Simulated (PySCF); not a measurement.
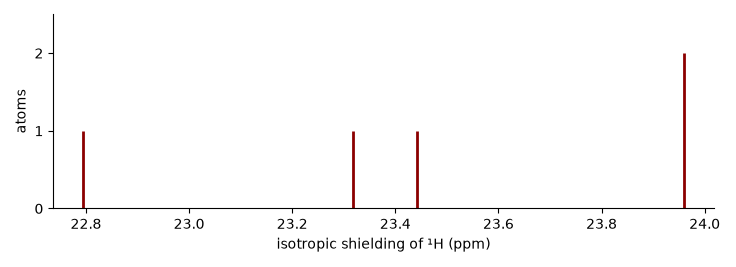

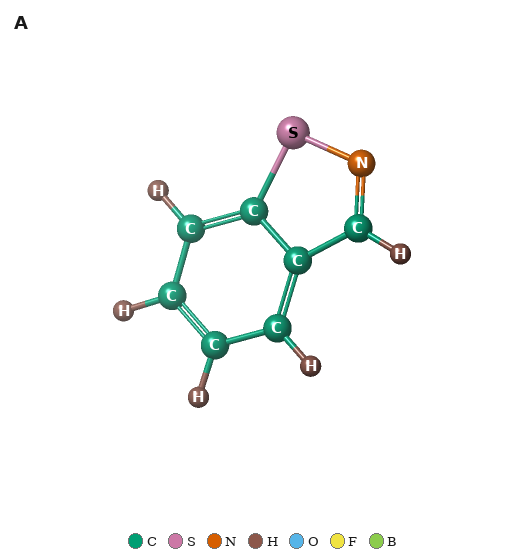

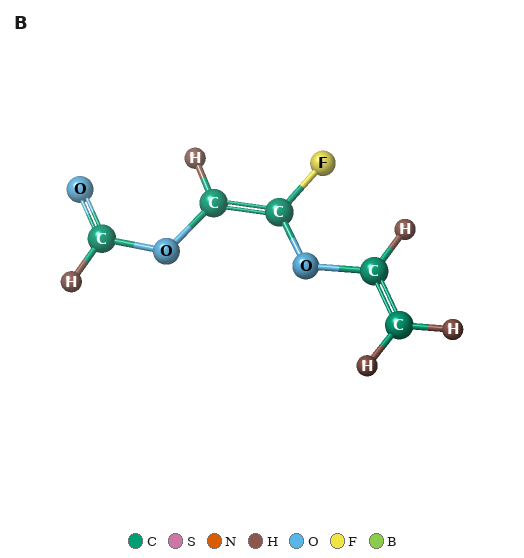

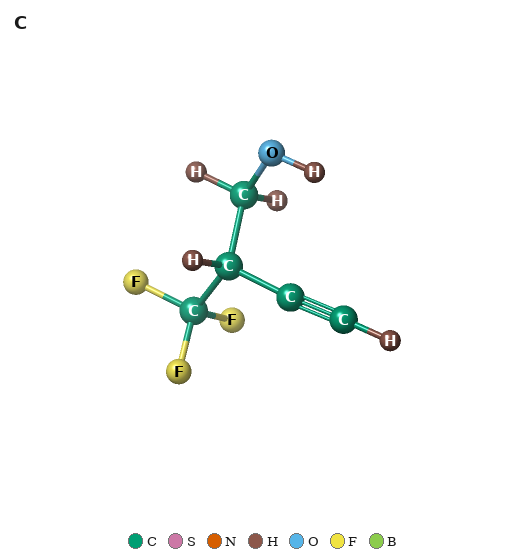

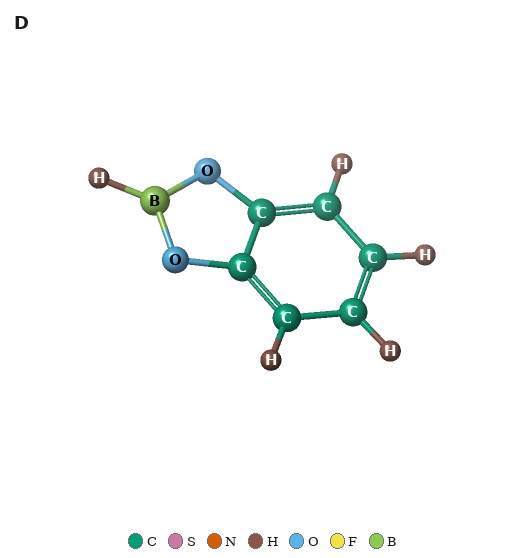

The sticks are computed shieldings of one of the molecules, for one fixed geometry (GFN2-xTB) with near-equal lines merged to their mean. Low shielding means a high chemical shift. Method: GIAO PBE0/pcSseg-1 NMR shielding, non-relativistic, gas phase (PySCF 2.14.0).

**Match the spectrum to a structure.**

A, `c1ccc2sncc2c1`. Its 5 H atoms give lines at 22.79, 23.32, 23.44, 23.96 (2 atoms) ppm.

Cost: 4 timed runs behind this (PBE0/pcSseg-1 NMR shielding; inputs of 14 atoms) took 21 to 26 s of wall time each, on one thread (processor not recorded).
